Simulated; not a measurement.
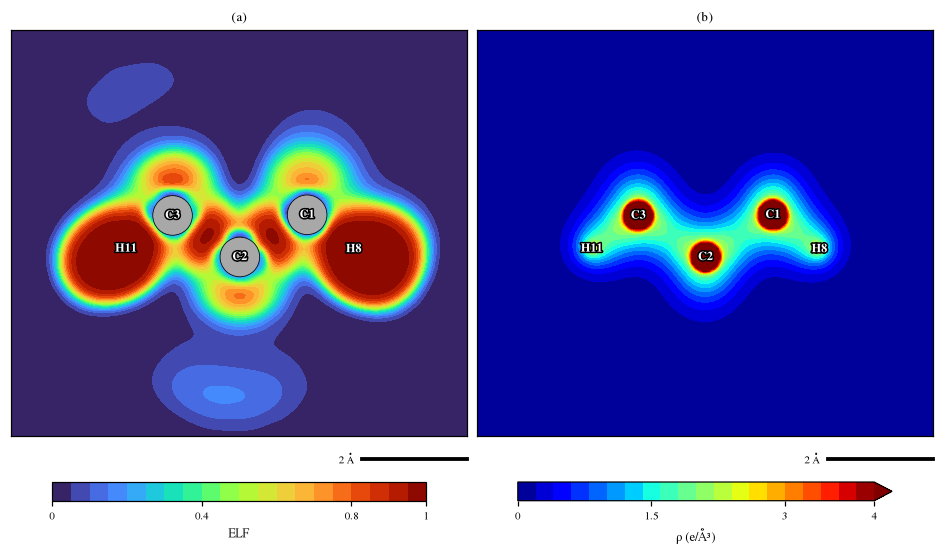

C3H6I2 (SMILES C[C@H](I)CI). (a) ELF; (b) electron density on the plane of atoms C1, C2 and C3. Grey discs cover the atomic cores in the ELF map.

Geometry: r2SCAN-D4/def2-SVP; core potentials replace the inner electrons of I.

Level of theory: isolated molecule in a Gaussian basis; Kohn-Sham density functional theory, functional PBE0.

The calculation's input:

```
crystal:
  periodic: [false, false, false]
  atoms:
    - symbol: C
      position_ang: [-2.153183, -1.399778, -0.216882]
    - symbol: C
      position_ang: [-0.994535, -0.841444, -1.011780]
    - symbol: C
      position_ang: [0.276729, -0.589877, -0.246508]
    - symbol: I
      position_ang: [-0.426192, -2.296627, -2.600435]
    - symbol: I
      position_ang: [0.015599, 1.047793, 1.203402]
    - symbol: H
      position_ang: [-1.869404, -2.324330, 0.309154]
    - symbol: H
      position_ang: [-2.463513, -0.655274, 0.535672]
    - symbol: H
      position_ang: [-3.014975, -1.614320, -0.863341]
    - symbol: H
      position_ang: [-1.283618, 0.040055, -1.602164]
    - symbol: H
      position_ang: [0.591854, -1.455623, 0.351560]
    - symbol: H
      position_ang: [1.099846, -0.246389, -0.883056]
basis:
  gaussian: {orbitals: def2-SVPD}
output: {forces: true, orbitals: {seedname: orbitals}}
hamiltonian: {xc: {name: PBE0}}
```

Run with:

```sh
dft run input.yaml --threads 2 --pin off --max-ram 4350MiB --events-out events.jsonl --progress --plain --runs-dir runs
```

What do the fields say about this system?

Answer.
- The plane passes through C and H nuclei.
- C–C (1.51 Å): ρ at the midpoint is about 1.7 e/Å³; the ELF peaks at about 0.95 between the atoms, as expected for localised, covalent bonding.
- C–H (1.10 Å): ρ at the midpoint is about 2 e/Å³; the ELF climbs to about 1 towards the hydrogen, as it does in any bond to H (a covalent bond by its length).

Cost: the run behind this (11 atoms in its input) took 8.1 s of wall time on 2 threads of Arm Neoverse V2. The host was shared with other jobs. The program was a development build.
